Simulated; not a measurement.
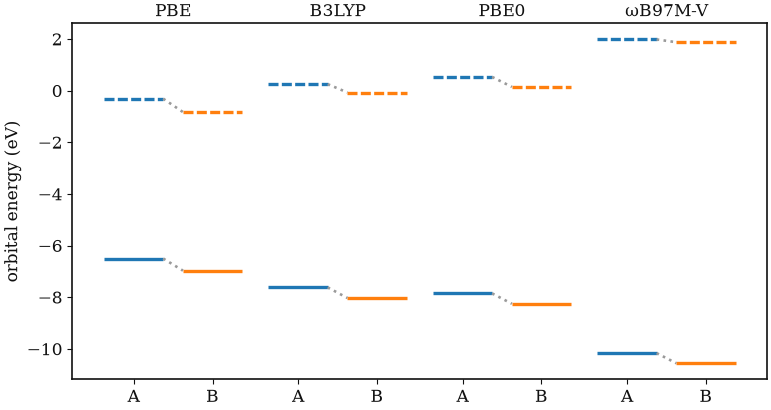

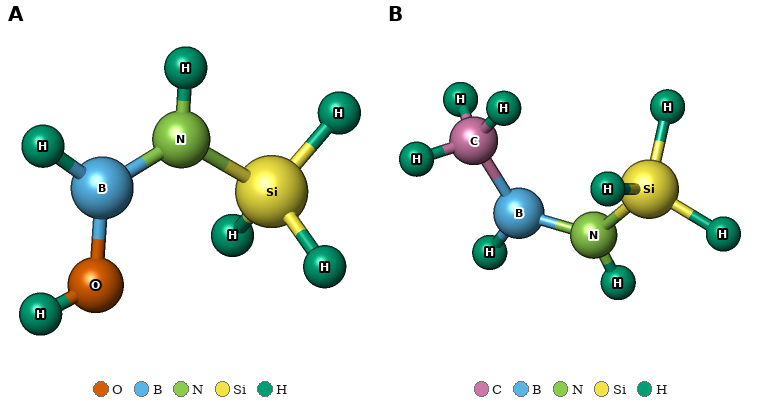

One change: A, BSiNH₆O (SMILES OBN[SiH3]), becomes B, CH₈BNSi (SMILES CBN[SiH3]). OH on B is replaced by CH₃. HOMO (solid) and LUMO (dashed) computed in def2-TZVPP at PBE0-D4/def2-TZVP geometries, both minima by their frequencies, gas phase. Empty levels above zero depend strongly on the basis.

What does the change do to HOMO and LUMO?

Answer. PBE: the HOMO falls by 0.47 eV, the LUMO falls by 0.52 eV, and the separation goes from 6.19 to 6.14 eV. B3LYP: the HOMO falls by 0.41 eV, the LUMO falls by 0.32 eV, and the separation goes from 7.87 to 7.96 eV. PBE0: the HOMO falls by 0.40 eV, the LUMO falls by 0.39 eV, and the separation goes from 8.39 to 8.40 eV. ωB97M-V: the HOMO falls by 0.39 eV, the LUMO falls by 0.11 eV, and the separation goes from 12.15 to 12.43 eV.

Do the functionals agree on the effect?

Answer. They agree on the direction for both levels; the HOMO shift lies between −0.47 and −0.39 eV and the LUMO shift between −0.52 and −0.11 eV, while the separations themselves differ by up to 6.3 eV between functionals.

Known limits of this run: one conformer of each flexible molecule.
